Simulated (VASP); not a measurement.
# How biaxial strain in the (111) plane changes Si2Ni (Fm-3m)

Wanted: the elastic response of Si2Ni to biaxial strain in the (111) plane, with a fit that predicts a row left out.

Method: PBEsol, no spin polarisation; plane waves and PAW (Ni, Si), in the first sound run; inputs show where later runs differ, in VASP 6.6.1.

## Step 1: Set-up

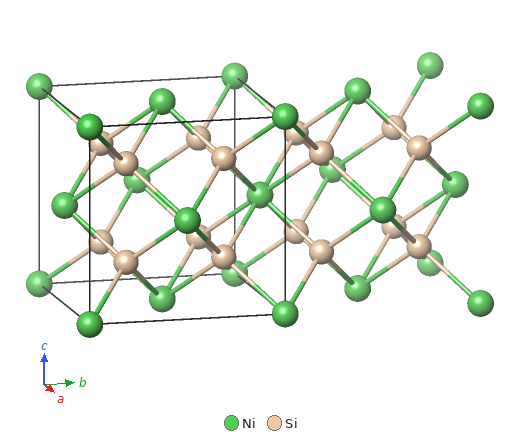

Start, viewed slightly off an axis; nickel green, silicon light orange. 1×2×1 cells are drawn. This picture shows the conventional cell, with its axes. Some periodic images of atoms are drawn too.

Coordinates:

```cif
data_structure
_symmetry_space_group_name_H-M 'P 1'
_symmetry_Int_Tables_number 1
_cell_length_a 3.8226
_cell_length_b 3.8226
_cell_length_c 3.8226
_cell_angle_alpha 60.000
_cell_angle_beta 60.000
_cell_angle_gamma 60.000
_cell_volume 39.50
loop_
_atom_site_label
_atom_site_type_symbol
_atom_site_fract_x
_atom_site_fract_y
_atom_site_fract_z
_atom_site_occupancy
Ni1 Ni 0.00000 0.00000 0.00000 1
Si2 Si 0.25000 0.25000 0.25000 1
Si3 Si 0.75000 0.75000 0.75000 1
```

## Step 2: Relax the crystal, PBEsol

The series starts from the cell that this level prefers, so that zero strain is near zero stress.

Level: PBEsol, no spin polarisation; plane waves and PAW (Ni, Si).

Contents of INCAR:

```
SYSTEM = Si2Ni
PREC = Accurate
ENCUT = 450
EDIFF = 1E-07
NELM = 120
ISMEAR = 1
SIGMA = 0.15
LREAL = .FALSE.
ALGO = Normal
GGA = PS
NBANDS = 15
LASPH = .TRUE.
LORBIT = 11
LWAVE = .FALSE.
LCHARG = .FALSE.
KPAR = 8
IBRION = 2
NSW = 40
ISIF = 3
EDIFFG = -0.005
POTIM = 0.4
```

Contents of POSCAR:

```
Si2Ni
1.0
    0.0000000000      2.7030000000      2.7030000000
    2.7030000000      0.0000000000      2.7030000000
    2.7030000000      2.7030000000      0.0000000000
Ni Si
1 2
Direct
    0.0000000000      0.0000000000      0.0000000000
    0.2500000000      0.2500000000      0.2500000000
    0.7500000000      0.7500000000      0.7500000000
```

Contents of KPOINTS:

```
Automatic mesh
0
Gamma
16 16 16
0 0 0
```

PAW data sets: Ni and Si (PBE family, release 64).

Command:

```
> mpirun -np 8 vasp_std
```

The log of the run:

```text
[banner, memory and clock lines left out]
running    8 mpi-ranks, on    1 nodes
[...]
|                                                                             |
|           W    W    AA    RRRRR   N    N  II  N    N   GGGG   !!!           |
|           W    W   A  A   R    R  NN   N  II  NN   N  G    G  !!!           |
|           W    W  A    A  R    R  N N  N  II  N N  N  G       !!!           |
|           W WW W  AAAAAA  RRRRR   N  N N  II  N  N N  G  GGG   !            |
|           WW  WW  A    A  R   R   N   NN  II  N   NN  G    G                |
|           W    W  A    A  R    R  N    N  II  N    N   GGGG   !!!           |
|                                                                             |
|     For optimal performance we recommend to set                             |
|       NCORE = 2 up to number-of-cores-per-socket                            |
|     NCORE specifies how many cores store one orbital (NPAR=cpu/NCORE).      |
|     This setting can greatly improve the performance of VASP for DFT.       |
[...]
DAV:  10    -0.189811640539E+02   -0.59244E-08   -0.30253E-08  2308   0.131E-03
   2 F= -.18981164E+02 E0= -.18981031E+02  d E =-.105453E-02
 trial-energy change:   -0.001055  1 .order   -0.001022   -0.004054    0.002010
 step:   0.6756(harm=  0.6685)  dis= 0.00000  next Energy=   -18.981489 (dE=-0.138E-02)
[...]
N       E                     dE             d eps       ncg     rms          rms(c)
DAV:   1    -0.189864508653E+02   -0.52868E-02   -0.37716E-02  4777   0.400E+00    0.681E-01
DAV:   2    -0.189977300231E+02   -0.11279E-01   -0.88467E-02  5270   0.772E+00    0.112E+00
DAV:   3    -0.189816333718E+02    0.16097E-01   -0.42283E-02  5137   0.531E+00    0.114E-01
DAV:   4    -0.189814929225E+02    0.14045E-03   -0.74816E-04  4560   0.280E-01    0.249E-02
DAV:   5    -0.189814890603E+02    0.38622E-05   -0.30760E-05  6723   0.883E-02    0.100E-02
DAV:   6    -0.189814889806E+02    0.79705E-07   -0.22596E-06  5967   0.156E-02    0.241E-03
DAV:   7    -0.189814890948E+02   -0.11417E-06   -0.12562E-07  3398   0.301E-03    0.129E-03
DAV:   8    -0.189814891833E+02   -0.88485E-07   -0.13800E-08  2399   0.170E-03
   3 F= -.18981489E+02 E0= -.18981338E+02  d E =-.137966E-02
[...]
reached required accuracy - stopping structural energy minimisation
```

It took 21 s on 8 MPI ranks of Intel Xeon 6975P-C (Granite Rapids), shared host; peak memory 1.7 GiB; 2.2 min of CPU time.

The logs omit lines about the potential files and the build; timing stands in the text.

From OUTCAR (step 2):

```text
  Total        0.0013613      0.0013613      0.0013613      0.0000000      0.0000000      0.0000000
  in kB        0.0556899      0.0556899      0.0556899      0.0000000      0.0000000      0.0000000
  external PRESSURE =       0.0556899 kB  Pullay stress =       0.0000000 kB

 POSITION                                       TOTAL-FORCE (eV/Angst)
 -----------------------------------------------------------------------------------
      0.00000     -0.00000      0.00000         0.000000      0.000000     -0.000000
      1.34769      1.34769      1.34769         0.000000      0.000000     -0.000000
      4.04308      4.04308      4.04308        -0.000000     -0.000000      0.000000
 -----------------------------------------------------------------------------------
    total drift:                               -0.000000     -0.000000      0.000000

  FREE ENERGIE OF THE ION-ELECTRON SYSTEM (eV)
  ---------------------------------------------------
  free  energy   TOTEN  =       -18.9814891833 eV

  energy  without entropy=      -18.9810352346  energy(sigma->0) =      -18.98133787

 reached required accuracy - stopping structural energy minimisation

[... 3 further parts left out ...]
[key lines of the parts left out:]
E-fermi :  10.4797
```

This run gave:

```
energy(sigma→0) of the program : -18.9813 eV
stress, compression positive   : 0.01 along [111], 0.01 across it (mean), GPa
volume                         : 39.165 Å³
ionic steps                    : 3
```

## Step 3: Strain along the normal, PBEsol

One member in full: the plane is strained by -1 %, and the strain along the normal is moved by secant steps until the normal stress is under 0.012 GPa or five steps are spent; the atoms relax at each step.

This step took 3 runs, each at a new trial strain with the atoms of the one before; the last is shown.

Level: PBEsol, no spin polarisation; plane waves and PAW (Ni, Si); cell typed or built by script.

Changes to INCAR since step 2:

```diff
@@ -15,7 +15,7 @@
 LCHARG = .FALSE.
-KPAR = 8
-IBRION = 2
-NSW = 40
-ISIF = 3
-EDIFFG = -0.005
-POTIM = 0.4
+KPAR = 2
+IBRION = 1
+NSW = 25
+ISIF = 2
+EDIFFG = -0.004
+POTIM = 0.3
```

Contents of POSCAR:

```
Si2Ni
1.0
    0.0325499580      2.7009822930      2.7009822930
    2.7009822930      0.0325499580      2.7009822930
    2.7009822930      2.7009822930      0.0325499580
Ni Si
1 2
Direct
    0.0000000000      0.0000000000      0.0000000000
    0.2485320183      0.2485320183      0.2485320183
    0.7514679817      0.7514679817      0.7514679817
```

KPOINTS is that of step 2.

Command:

```
> mpirun -np 2 vasp_std
```

The log of the run:

```text
[banner, memory and clock lines left out]
running    2 mpi-ranks, on    1 nodes
[...]
[... a notice as in an earlier step ...]

 LDA part: xc-table for (Slater+PW92), standard interpolation
 POSCAR, INCAR and KPOINTS ok, starting setup
[...]
entering main loop
       N       E                     dE             d eps       ncg     rms          rms(c)
DAV:   1     0.598876923544E+02    0.59888E+02   -0.71516E+03 12606   0.110E+03
DAV:   2    -0.179916729848E+02   -0.77879E+02   -0.71628E+02 13525   0.212E+02
DAV:   3    -0.212213859962E+02   -0.32297E+01   -0.31662E+01 16174   0.478E+01
DAV:   4    -0.212753956709E+02   -0.54010E-01   -0.53957E-01 14883   0.597E+00
[...]
DAV:  13    -0.189739408024E+02    0.54124E-05   -0.14493E-05 16704   0.966E-02    0.437E-03
DAV:  14    -0.189739408184E+02   -0.15981E-07   -0.14767E-06 14113   0.893E-03    0.234E-03
DAV:  15    -0.189739408525E+02   -0.34123E-07   -0.14951E-07 10217   0.900E-03
   1 F= -.18973941E+02 E0= -.18973791E+02  d E =-.189739E+02
 BRION: g(F)=  0.145E-06 g(S)=  0.000E+00
 reached required accuracy - stopping structural energy minimisation
```

Run time: 67 s. Hardware: 2 MPI ranks; peak memory 0.6 GiB.

Parts of OUTCAR (step 3):

```text
  Total        0.4907328      0.4907328      0.4907328     -0.2465226     -0.2465226     -0.2465226
  in kB       20.3180725     20.3180725     20.3180725    -10.2069077    -10.2069077    -10.2069077
  external PRESSURE =      20.3180725 kB  Pullay stress =       0.0000000 kB

 POSITION                                       TOTAL-FORCE (eV/Angst)
 -----------------------------------------------------------------------------------
      0.00000      0.00000      0.00000        -0.000000      0.000000     -0.000000
      1.35065      1.35065      1.35065        -0.000912     -0.000912     -0.000912
      4.08386      4.08386      4.08386         0.000912      0.000912      0.000912
 -----------------------------------------------------------------------------------
    total drift:                                0.000000     -0.000000      0.000000

  FREE ENERGIE OF THE ION-ELECTRON SYSTEM (eV)
  ---------------------------------------------------
  free  energy   TOTEN  =       -18.9739408525 eV

  energy  without entropy=      -18.9734903855  energy(sigma->0) =      -18.97379070

[... 1 part as in an earlier step ...]

[... 3 further parts left out ...]
[key lines of the parts left out:]
E-fermi :  10.6715
```

Numbers from this step:

```
energy(sigma→0) of the program : -18.9738 eV
stress, compression positive   : -0.01 along [111], 3.05 across it (mean), GPa
ionic steps                    : 1
```

## Step 4: The table

The other members went through these steps as far as the tables show, with the same cutoff and, step by step, the same mesh; 33 runs are not shown. The session took 1.8 core hours (wall time by ranks) on a shared machine.

| in-plane strain (%) | strain along the normal (%) | in-plane stress, tension positive (GPa) | energy above the unstrained row (meV/atom) |
| --- | --- | --- | --- |
| -2.000 | 1.762 | -5.971 | 9.933 |
| -1.500 | 1.257 | -4.584 | 5.637 |
| -1.000 | 0.811 | -3.053 | 2.477 |
| -0.500 | 0.402 | -1.476 | 0.613 |
| 0 | 0.000 | 0.000 | 0.000 |
| 0.500 | -0.388 | 1.405 | 0.554 |
| 1.000 | -0.754 | ? | ? |
| 1.500 | -1.112 | 4.102 | 5.014 |
| 2.000 | -1.451 | 5.435 | 8.872 |

## Step 5: A fit to the known rows

A least-squares parabola through the 8 rows shown, with e the strain in %: stress = − 0.06425 e² + 2.873 e − 0.04616 (GPa), r.m.s. residual 0.052 GPa.

For the withheld row, e = 1, the fit gives 2.763 GPa.

## Step 6: Checking the prediction

The calculation gives 2.772 GPa, so the prediction is 0.009 GPa too low, within twice the residual of the fit.

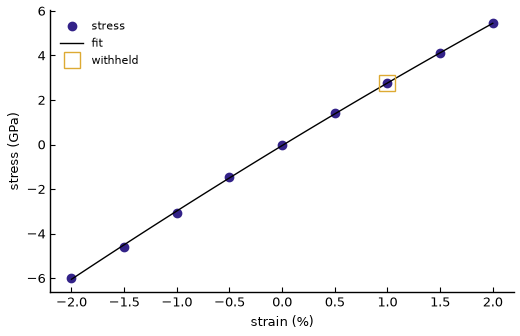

The rows, the fit and the withheld row.

Slopes at zero strain, from cubics through all rows: strain ratio -0.777, stress over strain 293 GPa.

## Step 7: Outcome

```json
{
 "error of the predicted stress": "-0.009 GPa",
 "ratio of normal to in-plane strain": "-0.777",
 "biaxial modulus": "293 GPa"
}
```

In words: As a check, the curvature of the energy gives 293 GPa for the same modulus (energy per volume = M × strain²), 0 % from the slope of the stress. These are static values: temperature and zero-point motion are left out. In a metal the slopes also depend on mesh and smearing, which were held through the series.

[Lines on the potential files, build, host, timing and source positions are cut from VASP's logs without a mark.]

[Logs are printed without paths, hosts, clocks, repeated set-up lines and the standing remarks that a program may print on its own settings, such as how far it seeks lower states.]

[Hosts, paths, dates, database ids (printed as entryN), source tags and the programs' standing remarks are cut or masked in the printed files.]

[In band tables of VASP the shares of atoms and orbitals are scaled to a sum of 1 inside the atoms' spheres.]
